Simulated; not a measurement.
# Dielectric response of NaH (110) films

Wanted: ε of rocksalt NaH (110) by finite fields on slabs, and the band edges against the vacuum where run.

Main program and level: unnamed code; plane-wave DFT, PBEsol, built-in PAW, in the first sound run; inputs show where later runs differ.

### Step 1. The starting structure

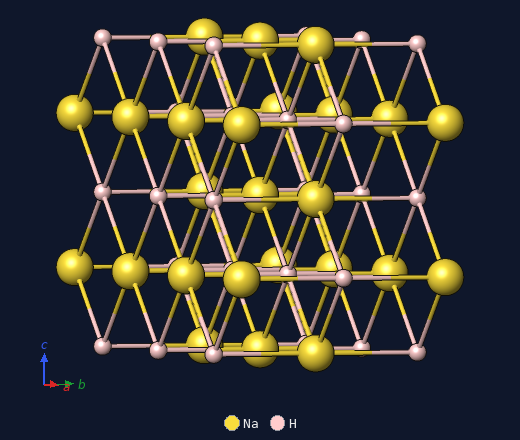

The starting structure, seen from the side, with the c axis up (sodium yellow, hydrogen pink). 3×1×1 cells are drawn. Some periodic images of atoms are drawn too.

The cell holds 10 atoms: 5 Na and 5 H. Cell: a = 3.451 Å, b = 4.880 Å, c = 24.901 Å, α = 90.0°, β = 90.0°, γ = 90.0°. It derives from NaH (rocksalt NaH). Vacuum lies along c.

### Step 2. Relaxation, 10 atoms, units 5

The structure is relaxed first, because levels and dipoles at a surface follow the positions of the outer atoms.

input.yaml reads:

```yaml
crystal:
  lattice:
    - [3.45068109, 0.0, 0.0]
    - [0.0, 4.88, 0.0]
    - [0.0, 0.0, 24.9013621844]
  atoms:
    - { symbol: Na, position: [0.5, 0.5, 0.3614260109] }
    - { symbol: H, position: [0.5, 0.0, 0.3614260109] }
    - { symbol: Na, position: [0.0, 0.0, 0.4307130054] }
    - { symbol: H, position: [0.0, 0.5, 0.4307130054] }
    - { symbol: Na, position: [0.5, 0.5, 0.5] }
    - { symbol: H, position: [0.5, 0.0, 0.5] }
    - { symbol: Na, position: [0.0, 0.0, 0.5692869946] }
    - { symbol: H, position: [0.0, 0.5, 0.5692869946] }
    - { symbol: Na, position: [0.5, 0.5, 0.6385739891] }
    - { symbol: H, position: [0.5, 0.0, 0.6385739891] }
kpoints:
  mp_grid: { grid: [8, 6, 1] }
hamiltonian:
  xc: pbesol
scf:
  occupations: { method: fixed }
  convergence: { dr2_threshold: 1.0e-09 }
efield:
  axis: 3
  dipole_correction: true
  ramp_position: 0.97
  ramp_width: 0.06
relax:
  f_tol: 0.003
  max_steps: 100
output:
  write_potential: true
  write_density: true
  volumetric_format: npy
```

Command:

```bash
$ dft run input.yaml --threads 4 --pin off --max-ram 6144MiB --backend cpu --events-out ev --progress --plain --runs-dir out
```

Numbers of over 12 decimals in the logs are rounded to 6 here.

Output:

```text
Engine: dft, x86_64-unknown-linux-gnu
Pseudopotentials: kind: paw
Pseudopotential: Na, paw, valence charge 9, recommended cutoff 420 eV (normal), Na.paw
Pseudopotential: H, paw, valence charge 1, recommended cutoff 420 eV (normal), H.paw
Functional definition: PBEsol
  exchange = pbesol_x
  correlation = pbesol_c
Crystal: 10 atoms, lattice volume = 419.322 Å³
Basis set: ecut = 420 eV, 8169 PW (Γ), exchange–correlation on 48×72×360 points (8 copies of the dense FFT grid, shifted against one another)
Bands: 35, of which v1, the nominal top of the filled ones, is band 25 counted from 1 (24 counted from 0)
Symmetry: 4 space group operations
k-points: 20 of 48
Non-local potential: Na, projectors of the file, l = 0: 3, l = 1: 2, l = 2: 1
Non-local potential: H, projectors of the file, l = 0: 2, l = 1: 1
PAW form: soft (Blöchl's): semilocal exchange-correlation on the pseudo side does not see the compensation charge
PAW frozen core: Na, regenerated for the run's functional, and the local potential with it (the file was generated under x = pbe(κ = 0.804, μ = 0.219515), c = pbe(β = 0.066725))
PAW one-centre angular grid: Na, 110 points (default); XC on 64 Gauss nodes
PAW one-centre angular grid: H, 110 points (default); XC on 64 Gauss nodes
Initial density: superposition of atomic densities (neutral atoms: chi_scale 0, normalization atom), corrected by the library's trained network
Initial wavefunctions: pseudopotential atomic-orbital guess
Functional: x = pbesol(κ = 0.804, μ = 0.123457), c = pbesol(β = 0.046)
SCF iter   1: F=—  HF=-7458.432893 eV  |F-HF|=—  |Δ(HF+E_count)|=         —  Δρ=3.48e-3  dr2=5.43e-2  ethr=1.77e-3  p=0.000 e·Å  D=8.93e-14 V/Å  ΔV_dip=-0.00 eV  dr2_dipole=4.74e-12  V_vac-E_F(+/−)=3.67/3.67 eV  ⟨swp⟩=5.0  Hψ=2788  notcnv=0  defer=137
efield: sawtooth ramp at fractional position 0.9700 (set: `efield.ramp_position`, or a place that a band, a saddle search or an elastic batch's reference lends), width 0.0600; the density the first Hamiltonian is built on has a dipole p = 0.000 e·Å; the dipole correction subtracts the counter field D = 8.93e-14 V/Å, which shifts the + side's vacuum level by -0.00 eV against the − side's; the planar-averaged density in the ramp window peaks in size at 3.7e-6 e/Å³
preconditioner: auto → Resta (q_TF=auto, 1.914 Å⁻¹)  ε∞=1.9  [insulator: Δε(μ)=2.288 eV  Ē_g=6.209 eV  n_scr=46 (ndim 8)  ℏωp=5.7 eV  f_vac=0.611  ε∞_Penn≈1.9  vacuum switching on, ρ_ref=2.8e-3 e/Å³]
SCF iter   2: F=—  HF=-7458.417554 eV  |F-HF|=—  |Δ(HF+E_count)|=   1.53e-2  Δρ=1.13e-3  dr2=5.53e-3  ethr=1.09e-4  p=-0.000 e·Å  D=-2.25e-7 V/Å  ΔV_dip=0.00 eV  dr2_dipole=1.41e-11  V_vac-E_F(+/−)=3.83/3.83 eV  ⟨swp⟩=2.1  Hψ=981  notcnv=0  defer=159
density mixer auto → msr1: gapped (density of states about μ 0.02 of a free-electron gas's, 46 screened modes)
SCF iter   3: F=—  HF=-7458.416976 eV  |F-HF|=—  |Δ(HF+E_count)|=   5.78e-4  Δρ=1.32e-4  dr2=1.12e-4  ethr=1.11e-5  p=0.000 e·Å  D=1.11e-6 V/Å  ΔV_dip=-0.00 eV  dr2_dipole=1.38e-11  V_vac-E_F(+/−)=3.87/3.87 eV  ⟨swp⟩=2.6  Hψ=806  notcnv=0  defer=160
SCF iter   4: F=—  HF=-7458.417157 eV  |F-HF|=—  |Δ(HF+E_count)|=   1.82e-4  Δρ=4.24e-5  dr2=9.66e-6  ethr=2.24e-7  p=-0.000 e·Å  D=-5.64e-7 V/Å  ΔV_dip=0.00 eV  dr2_dipole=4.71e-12  V_vac-E_F(+/−)=3.87/3.87 eV  ⟨swp⟩=2.0  Hψ=781  notcnv=0  defer=160
SCF iter   5: F=—  HF=-7458.417180 eV  |F-HF|=—  |Δ(HF+E_count)|=   2.22e-5  Δρ=7.66e-6  dr2=2.04e-7  ethr=1.93e-8  p=0.000 e·Å  D=7.58e-7 V/Å  ΔV_dip=-0.00 eV  dr2_dipole=7.86e-12  V_vac-E_F(+/−)=3.87/3.87 eV  ⟨swp⟩=2.0  Hψ=780  notcnv=0  defer=154
SCF iter   6: F=—  HF=-7458.417202 eV  |F-HF|=—  |Δ(HF+E_count)|=   2.28e-5  Δρ=1.96e-6  dr2=1.78e-8  ethr=4.08e-10  p=-0.000 e·Å  D=-3.09e-7 V/Å  ΔV_dip=0.00 eV  dr2_dipole=1.20e-12  V_vac-E_F(+/−)=3.87/3.87 eV  ⟨swp⟩=2.0  Hψ=1203  notcnv=0  defer=127
SCF iter   7: F=—  HF=-7458.417202 eV  |F-HF|=—  |Δ(HF+E_count)|=   5.25e-8  Δρ=6.51e-7  dr2=1.46e-9  ethr=3.56e-11  p=0.000 e·Å  D=2.18e-7 V/Å  ΔV_dip=-0.00 eV  dr2_dipole=6.05e-13  V_vac-E_F(+/−)=3.87/3.87 eV  ⟨swp⟩=2.0  Hψ=1146  notcnv=0  defer=127
SCF iter   8: F=-7458.417202 eV  HF=-7458.417202 eV  |F-HF|=4.39e-10  |Δ(HF+E_count)|=  1.56e-10  Δρ=1.19e-7  dr2=6.19e-11  ethr=2.00e-12  p=-0.000 e·Å  D=-1.71e-8 V/Å  ΔV_dip=0.00 eV  dr2_dipole=4.54e-15  V_vac-E_F(+/−)=3.87/3.87 eV  ⟨swp⟩=7.0  Hψ=3220  notcnv=0
SCF 1 converged in 8 iterations: F = -7458.417202 eV  dr2 = 6.19e-11
  greatest PAW one-centre occupation: 0.999 electrons in one spin orbital (limit 2), on the Na atom at site 8 (counted from 0), in its partial waves of l = 0
relax step   1: F+E_penalty+E_count = -7458.41720238 eV  Δ(F+E_penalty+E_count) = +0.000e0 eV  max|allowed force component| = 2.995e-1 eV/Å  Δτ_max = 0.0000 Å  (8 SCF iters, accepted)
Initial density: handed on by an earlier stage of this run
Initial wavefunctions: those handed on with the density
iter 1 solved again at ethr=4.24e-5 eV; its pass at ethr=3.10e-3 eV (dr2=2.12e-2 eV) is discarded
SCF iter   1: F=—  HF=-7458.478939 eV  |F-HF|=—  |Δ(HF+E_count)|=         —  Δρ=1.93e-3  dr2=2.09e-2  ethr=4.24e-5  p=-0.000 e·Å  D=-1.71e-8 V/Å  ΔV_dip=0.00 eV  dr2_dipole=1.55e-14  V_vac-E_F(+/−)=3.92/3.92 eV  ⟨swp⟩=1.7  Hψ=2648  notcnv=0  defer=145
efield: sawtooth ramp at fractional position 0.9700 (set: `efield.ramp_position`, or a place that a band, a saddle search or an elastic batch's reference lends), width 0.0600; the density the first Hamiltonian is built on has a dipole p = -0.000 e·Å; the dipole correction subtracts the counter field D = -1.71e-8 V/Å, which shifts the + side's vacuum level by +0.00 eV against the − side's; the planar-averaged density in the ramp window peaks in size at 1.3e-5 e/Å³
preconditioner: auto → Resta (q_TF=auto, 1.914 Å⁻¹)  ε∞=1.8  [insulator: Δε(μ)=2.706 eV  Ē_g=6.606 eV  n_scr=46 (ndim 8)  ℏωp=5.7 eV  f_vac=0.620  ε∞_Penn≈1.8  vacuum switching on, ρ_ref=3.2e-3 e/Å³]
SCF iter   2: F=—  HF=-7458.483028 eV  |F-HF|=—  |Δ(HF+E_count)|=   4.09e-3  Δρ=9.05e-4  dr2=5.41e-3  ethr=4.18e-5  p=0.000 e·Å  D=6.00e-9 V/Å  ΔV_dip=-0.00 eV  dr2_dipole=8.35e-15  V_vac-E_F(+/−)=4.00/4.00 eV  ⟨swp⟩=2.9  Hψ=765  notcnv=0  defer=160  κ⁻¹=1.0e0(r=1)
density mixer auto → broyden: gapped, where msr1 would fit the directions that read negative (density of states about μ 0.01 of a free-electron gas's, 46 screened modes)
[...]
SCF iter   5: F=—  HF=-7458.509866 eV  |F-HF|=—  |Δ(HF+E_count)|=   1.07e-5  Δρ=1.75e-5  dr2=1.86e-6  ethr=6.37e-8  p=-0.000 e·Å  D=-5.14e-9 V/Å  ΔV_dip=0.00 eV  dr2_dipole=9.02e-17  V_vac-E_F(+/−)=4.00/4.00 eV  ⟨swp⟩=2.0  Hψ=716  notcnv=0  defer=128  κ⁻¹=4.7e-5(r=4)
SCF iter   6: F=—  HF=-7458.509889 eV  |F-HF|=—  |Δ(HF+E_count)|=   2.29e-5  Δρ=4.91e-6  dr2=8.14e-8  ethr=3.73e-9  p=-0.000 e·Å  D=-1.32e-8 V/Å  ΔV_dip=0.00 eV  dr2_dipole=4.73e-15  V_vac-E_F(+/−)=4.00/4.00 eV  ⟨swp⟩=2.0  Hψ=800  notcnv=0  defer=116  κ⁻¹=1.5e-6(r=5)
SCF iter   7: F=—  HF=-7458.509889 eV  |F-HF|=—  |Δ(HF+E_count)|=   2.21e-7  Δρ=1.31e-6  dr2=1.01e-8  ethr=1.63e-10  p=0.000 e·Å  D=1.88e-8 V/Å  ΔV_dip=-0.00 eV  dr2_dipole=1.97e-15  V_vac-E_F(+/−)=4.00/4.00 eV  ⟨swp⟩=2.0  Hψ=734  notcnv=0  defer=121  κ⁻¹=1.1e-7(r=6)
SCF iter   8: F=-7458.509889 eV  HF=-7458.509889 eV  |F-HF|=4.90e-9  |Δ(HF+E_count)|=   1.84e-8  Δρ=2.04e-7  dr2=1.87e-10  ethr=2.00e-12  p=0.000 e·Å  D=3.87e-9 V/Å  ΔV_dip=-0.00 eV  dr2_dipole=3.60e-16  V_vac-E_F(+/−)=4.00/4.00 eV  ⟨swp⟩=5.3  Hψ=3397  notcnv=0
SCF 3 converged in 8 iterations: F = -7458.509889 eV  dr2 = 1.87e-10
relax step   3: F+E_penalty+E_count = -7458.50988941 eV  Δ(F+E_penalty+E_count) = -1.983e-2 eV  max|allowed force component| = 2.468e-2 eV/Å  Δτ_max = 0.1360 Å  (8 SCF iters, accepted)
[...]
relax step   4: F+E_penalty+E_count = -7458.51026454 eV  Δ(F+E_penalty+E_count) = -3.751e-4 eV  max|allowed force component| = 3.736e-3 eV/Å  Δτ_max = 0.0153 Å  (7 SCF iters, accepted)
SCF iter   1: F=—  HF=-7458.510258 eV  |F-HF|=—  |Δ(HF+E_count)|=         —  Δρ=1.27e-5  dr2=2.99e-6  ethr=5.47e-8  p=0.000 e·Å  D=3.29e-9 V/Å  ΔV_dip=-0.00 eV  dr2_dipole=8.12e-16  V_vac-E_F(+/−)=3.98/3.98 eV  ⟨swp⟩=2.9  Hψ=1186  notcnv=0  defer=160
efield: sawtooth ramp at fractional position 0.9700 (set: `efield.ramp_position`, or a place that a band, a saddle search or an elastic batch's reference lends), width 0.0600; the density the first Hamiltonian is built on has a dipole p = 0.000 e·Å; the dipole correction subtracts the counter field D = 3.29e-9 V/Å, which shifts the + side's vacuum level by -0.00 eV against the − side's; the planar-averaged density in the ramp window peaks in size at 5.7e-6 e/Å³
preconditioner: auto → Resta (q_TF=auto, 1.914 Å⁻¹)  ε∞=1.8  [insulator: Δε(μ)=2.560 eV  Ē_g=6.532 eV  n_scr=46 (ndim 8)  ℏωp=5.7 eV  f_vac=0.625  ε∞_Penn≈1.8  vacuum switching on, ρ_ref=3.1e-3 e/Å³]
SCF iter   2: F=—  HF=-7458.510274 eV  |F-HF|=—  |Δ(HF+E_count)|=   1.57e-5  Δρ=8.76e-6  dr2=6.56e-7  ethr=5.98e-9  p=-0.000 e·Å  D=-4.76e-9 V/Å  ΔV_dip=0.00 eV  dr2_dipole=1.40e-15  V_vac-E_F(+/−)=3.98/3.98 eV  ⟨swp⟩=1.6  Hψ=883  notcnv=0  defer=88  κ⁻¹=1.0e0(r=1)
density mixer auto → broyden: gapped, where msr1 would fit the directions that read negative (density of states about μ 0.02 of a free-electron gas's, 46 screened modes)
SCF iter   3: F=—  HF=-7458.510274 eV  |F-HF|=—  |Δ(HF+E_count)|=   4.78e-8  Δρ=3.65e-6  dr2=9.87e-8  ethr=1.31e-9  p=-0.000 e·Å  D=-1.88e-8 V/Å  ΔV_dip=0.00 eV  dr2_dipole=3.42e-15  V_vac-E_F(+/−)=3.98/3.98 eV  ⟨swp⟩=2.0  Hψ=695  notcnv=0  defer=91  κ⁻¹=6.1e-2(r=2)
SCF iter   4: F=—  HF=-7458.510274 eV  |F-HF|=—  |Δ(HF+E_count)|=   4.78e-8  Δρ=6.70e-7  dr2=1.65e-9  ethr=1.97e-10  p=0.000 e·Å  D=9.13e-9 V/Å  ΔV_dip=-0.00 eV  dr2_dipole=5.30e-16  V_vac-E_F(+/−)=3.99/3.99 eV  ⟨swp⟩=2.0  Hψ=743  notcnv=0  defer=90  κ⁻¹=6.4e-4(r=3)
SCF iter   5: F=-7458.510274 eV  HF=-7458.510274 eV  |F-HF|=1.93e-9  |Δ(HF+E_count)|=   2.52e-8  Δρ=1.49e-7  dr2=1.33e-10  ethr=2.00e-12  p=-0.000 e·Å  D=-1.18e-9 V/Å  ΔV_dip=0.00 eV  dr2_dipole=7.03e-17  V_vac-E_F(+/−)=3.99/3.99 eV  ⟨swp⟩=7.0  Hψ=3205  notcnv=0
SCF 5 converged in 5 iterations: F = -7458.510274 eV  dr2 = 1.33e-10
relax step   5: F+E_penalty+E_count = -7458.51027388 eV  Δ(F+E_penalty+E_count) = -9.344e-6 eV  max|allowed force component| = 5.091e-5 eV/Å  Δτ_max = 0.0014 Å  (5 SCF iters, accepted)
NSCF: frozen V_eff on 20 k-points
the band table was solved once a step of the walk had ended and its energy, with any forces and stress, was formed, with the checks that follow a solve (4571 applications of the Hamiltonian). They found nothing against the state; the energy, forces and stress were not computed again (output.eigenvalues in the input reference)
SCF converged after 5 iterations
Stability not checked: this state was not tested for a lower state beside it, because the mixer in use, unlike msr1, does not test its closes by its own steps (another_mixer; see scf.mixing.algorithm and scf.lower_state_search)
Free energy (F): -7458.510274 eV
Harris-Foulkes:  -7458.510274 eV  (|F-HF|=1.93e-9)
Internal energy: -7458.510274 eV  (E = F + TS)
E sigma→0 (E₀):  -7458.510274 eV
Fermi energy:    -2.200863 eV
Dipole field:    D = 0.000000 V/Å  (p = 0.000000 e·Å, saw-weighted, corrected)
Work function:   Φ+ = 3.9852 eV   Φ− = 3.9852 eV
Levels:          The Fermi level and band energies are counted from a zero that moves with the ramp; work functions are not
--- Per-component energies (eV) ---
  E_band       = -1310.598054
  E_kinetic    = 667.387527
  E_local      = -32072.571205  (includes V_loc(G=0)·N_el)
  E_nonlocal   = 586.063519
  E_hartree    = 15004.690996
  E_xc         = -234.695268
  E_vxc        = -303.867632  (∫ρ·V_xc dr)
  E_paw        = -1268.986036  (= ΣΔE_a)
  E_vpaw       = -196.987160  (= ΣTr[D̂ρ^β])
  E_aug_tail   = -0.005430  (compensation charges beyond the density's cutoff)
  E_efield     = 0.000000  (sawtooth field / dipole correction)
  E_vefield    = 0.000000  (∫n·V_field dr)
  E_ewald      = 9859.332155
  E_core_change = 0.273469  (= ΣΔE_core)
  E_smearing   = -0.000000  (= −TS)
  E_closure    = 0.000000  (closes the sum)
  Σ components = -7458.510274   (vs F -7458.510274, Δ=0.00e0)
--- Forces (eV/Å), atoms counted from 1 ---
  atom   1  Na    -0.00000000     0.00000000     0.00000685
  atom   2  H     -0.00000000     0.00000000     0.00003195
  atom   3  Na     0.00000000    -0.00000000    -0.00000968
  atom   4  H      0.00000000    -0.00000000    -0.00005090
  atom   5  Na    -0.00000000    -0.00000000     0.00000002
  atom   6  H      0.00000000     0.00000000    -0.00000009
  atom   7  Na    -0.00000000     0.00000000     0.00000973
  atom   8  H     -0.00000000     0.00000000     0.00005088
  atom   9  Na     0.00000000    -0.00000000    -0.00000684
  atom  10  H      0.00000000    -0.00000000    -0.00003190
  max |Σ_I F_I| component: 9.26e-9 eV/Å
--- Band table (eV; the first three rows and the last of 20) ---
  k-point 0: bands = [... 21 lower, -5.1094, -3.5779, -2.7481, -2.7434, 0.8677, 0.9797, 1.9507, 1.9899, ... 6 higher]
  k-point 1: bands = [... 21 lower, -4.9728, -3.4981, -3.0733, -2.8714, 0.7397, 0.9355, 2.0022, 2.2198, ... 6 higher]
  k-point 2: bands = [... 21 lower, -4.5957, -3.8744, -3.2639, -3.2527, 0.6340, 0.6899, 2.0106, 2.4708, ... 6 higher]
  k-point 19: bands = [... 21 lower, -3.1947, -3.1674, -2.4846, -2.2009, 1.0838, 1.3669, 1.9922, 2.5138, ... 6 higher]
--- Relaxed structure (5 steps of the walk, 5 accepted, 0 SCFs on fresh bases) ---
  F+E_penalty+E_count = -7458.51027388 eV   max|allowed force component| = 5.091e-5 eV/Å
  atoms:
    - { symbol: Na, position: [0.5, 0.500000, 0.370505] }
    - { symbol: H, position: [0.5, 0, 0.368388] }
    - { symbol: Na, position: [3.343053967328398e-19, 0, 0.429878] }
    - { symbol: H, position: [-1.8357303330036743e-19, 0.500000, 0.431171] }
    - { symbol: Na, position: [0.5, 0.500000, 0.500000] }
    - { symbol: H, position: [0.5, 0, 0.500000] }
    - { symbol: Na, position: [-3.343053623381447e-19, 0, 0.570122] }
    - { symbol: H, position: [1.835731110195313e-19, 0.500000, 0.568829] }
    - { symbol: Na, position: [0.5, 0.500000, 0.629495] }
    - { symbol: H, position: [0.5, 0, 0.631612] }
```

It took 16 s on 4 threads of Intel Xeon Platinum 8488C (Sapphire Rapids), shared host; peak memory 0.84 GiB.

The steps of the relaxation:

```tsv
step	energy less that of the first step (eV)	largest force component (eV/Å)
1	0.0000	0.2995
2	-0.0729	0.1591
3	-0.0927	0.0247
4	-0.0931	0.0037
5	-0.0931	0.0001
```

The run keeps the 4 symmetry operations that it works with, so distortions that break them were not tested.

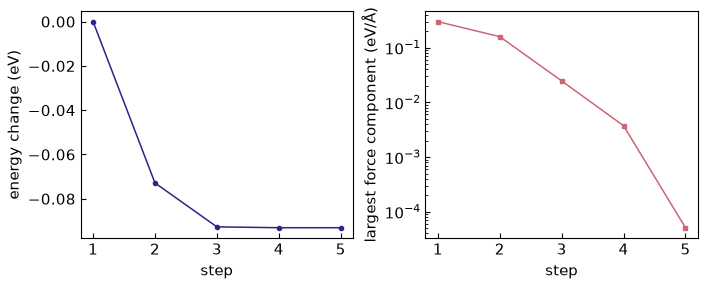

Energy and largest force along the relaxation.

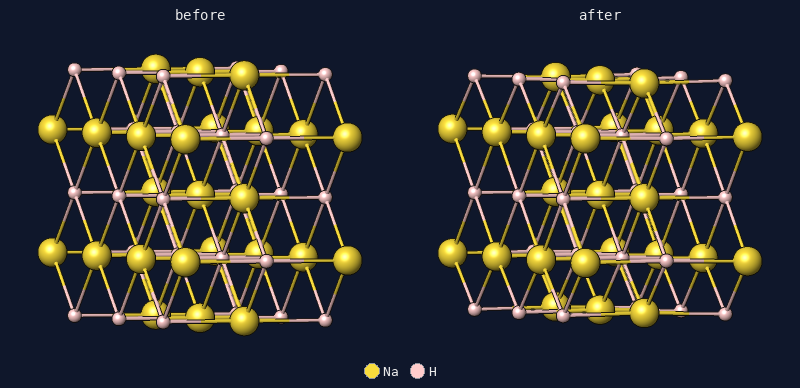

The structure before and after the relaxation, drawn at the same scale.

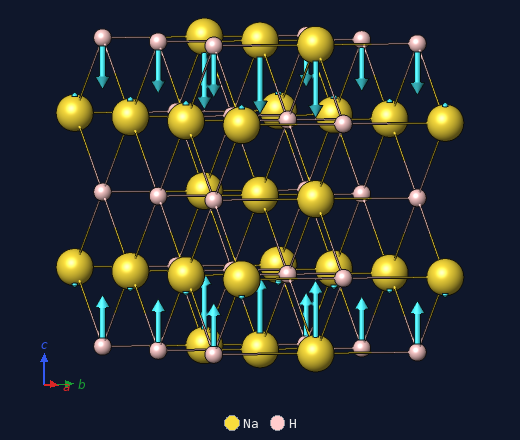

Displacements in the relaxation, exaggerated; the longest in the cell stands for 0.23 Å. 3×1×1 cells are drawn. Some periodic images of atoms are drawn too.

The atoms that moved most (Å):

```tsv
atom	dx	dy	dz	length
Na9	0.000	0.000	-0.226	0.226
Na1	0.000	0.000	0.226	0.226
H10	0.000	0.000	-0.173	0.173
H2	0.000	0.000	0.173	0.173
Na3	0.000	0.000	-0.021	0.021
Na7	0.000	0.000	0.021	0.021
H8	0.000	0.000	-0.011	0.011
H4	0.000	0.000	0.011	0.011
```

Numbers from this step:

```
gap on the k-mesh             : 2.559 eV
dipole along the normal       : 1.53e-8 e·Å
ionisation energy, upper face : 3.985 eV
electron affinity, upper face : 1.426 eV
```

Running mean over 1.725 Å of the planar mean; the ramp of the sawtooth is left out. Table of electron's electrostatic potential energy less the highest filled level by z:

```tsv
z (Å)	electron's electrostatic potential energy less the highest filled level (eV)
4	3.99
6	3.98
8	3.05
10	-1.03
12	-0.105
14	-0.220
16	0.175
18	3.92
20	3.98
```

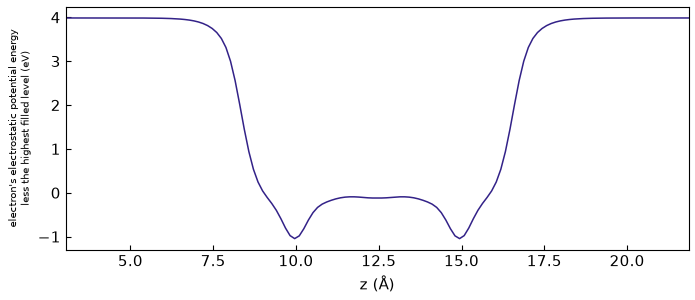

Electron's electrostatic potential energy less the highest filled level, plotted against z.

The relaxation took 5 steps and lowered the energy by 0.093 eV; the largest force on the free atoms ends at 5.1e-5 eV/Å.

The gap is 2.56 eV, with the valence edge 3.99 eV and the conduction edge 1.43 eV under the upper vacuum level.

(Continued in part 2 of 5.)

[Logs are printed without paths, hosts, clocks, repeated set-up lines and the standing remarks that a program may print on its own settings, such as how far it seeks lower states.]

[Hosts, paths, dates, database ids (printed as entryN), source tags and the programs' standing remarks are cut or masked in the printed files.]

[Maps of the electrostatic potential energy from the program leave out the sawtooth potential of an applied field or a dipole correction, so their vacuum need not be flat; planar profiles and work functions include it.]
